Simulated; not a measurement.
## Electronic structure of TaPt2N3 in real space

The calculation's input:

```
crystal:
  lattice:
    - [2.5707210362, -3.2952915624, -0.0248672718]
    - [2.5790540447, 3.3017343299, -0.0306105895]
    - [-0.045753797, -0.0036621902, 4.2379027255]
  atoms:
    - { symbol: Ta, position: [0.0037184552, -0.0002353367, -0.010755482] }
    - { symbol: Pt, position: [0.5027067331, 0.0066425011, 0.4815579698] }
    - { symbol: Pt, position: [-0.0108112354, 0.5013563854, 0.5001501997] }
    - { symbol: "N", position: [0.7063070693, 0.305875309, 0.0223208045] }
    - { symbol: "N", position: [0.2683180595, 0.6817158765, 0.0176076579] }
    - { symbol: "N", position: [0.5230812152, 0.5016559629, 0.5173376773] }
kpoints:
  mp_grid: { grid: [4, 4, 4] }
hamiltonian:
  xc: pbesol
scf:
  occupations: { method: fermi_dirac, width: 0.05 }
relax:
  f_tol: 0.01
  cell: {}
  max_steps: 120
output:
  write_density: true
  write_potential: true
  elf: true
  volumetric_format: npy
```

Launched as:

```sh
dft run input.yaml --threads 2 --pin off --max-ram 2211MiB --backend cpu --events-out ev --progress --plain --runs-dir out
```

Below, planes, directions and counts refer to the conventional cell (a = 5.26 Å, b = 6.45 Å, c = 4.14 Å, α = 90.00°, β = 92.89°, γ = 90.00°).

The fields are those of the run's last geometry, not of the input's.

Space group Cm (the run itself found P1); a cell that goes back to a database of computed crystals (as listed there, or changed since), not necessarily the ambient phase; started from the LaAl2Cu3-65 prototype, which need not be the ambient phase; changed on purpose from its base cell (shaken).

Method: DFT, PBEsol, plane waves, PAW.

The density is the valence pseudo-density of a PAW calculation; it isn't the true density close to the nuclei.

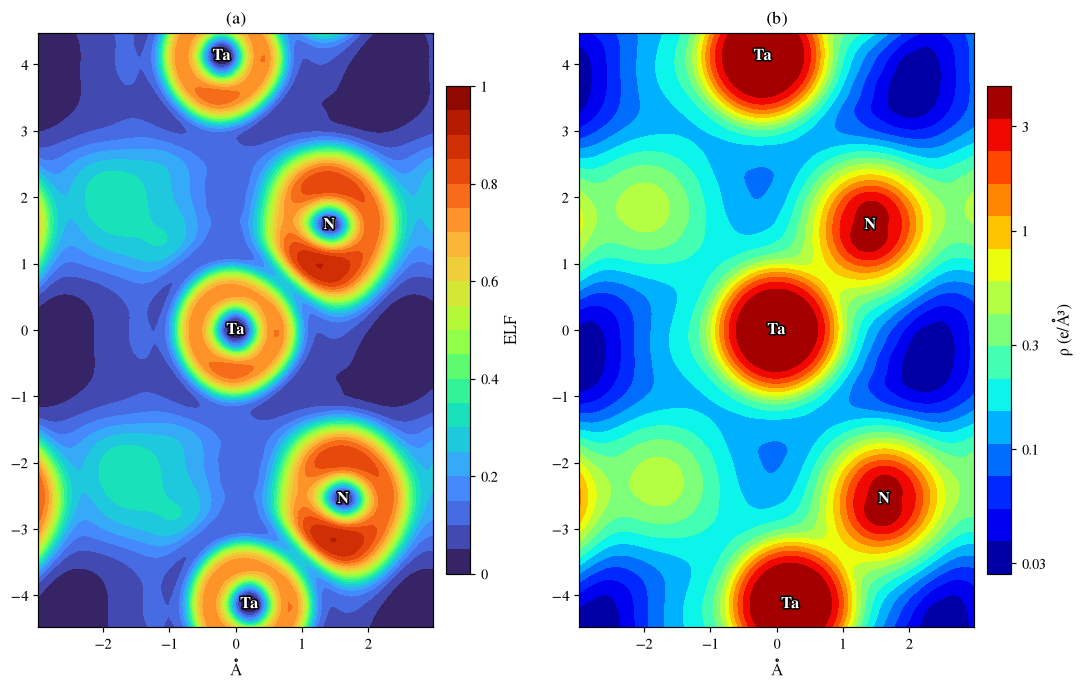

Figure 1. (a) ELF; (b) valence electron density on the (010) plane of the conventional cell.

Describe what can be read from this map.

Answer.
- The section cuts through Ta and N sites.
- Ta–N (2.12 Å): ρ is about 0.73 e/Å³ halfway; the ELF peaks at about 0.85 in the valence shell of N, 0.6 Å from its nucleus, and is about 0.30 at the midpoint; no localised pair shows between them.
- Between the atoms the lowest density in this plane is 0.03 e/Å³.
- The features right at Ta lie inside the PAW spheres, where the map follows smoothed inner orbitals and isn't to be read closely.

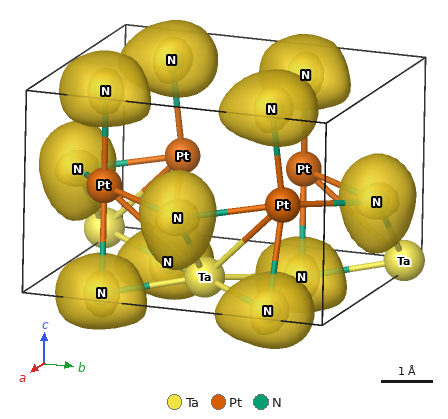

Figure 2. Isosurface of the ELF at 0.65 (yellow), seen slightly off an axis. Only the valence region is drawn (cores and ρ < 0.01 e/Å³ removed). Sticks mark near contacts.

Identify the bonds, lone pairs and shells in this picture.

Answer. At this value the surface marks out six regions wrapped around N (the valence shell of each), counted in one cell of 12 atoms. Regions shared between cells count once.


Pt–N (2.05 Å): the ELF peaks at about 0.75 in the valence shell of N, 0.6 Å from its nucleus, and is about 0.25 at the midpoint. Ta–N (2.08 Å): the ELF peaks at about 0.85 in the valence shell of N, 0.6 Å from its nucleus, and is about 0.30 at the midpoint (no localised pair shows between them).

Run time: the PBEsol relaxation behind this (6 atoms in its input) took 3.2 min of wall time on 2 threads of Arm Neoverse N1, with a peak memory of 0.39 GiB. The host was shared, so the time is rough. The program was a development build.
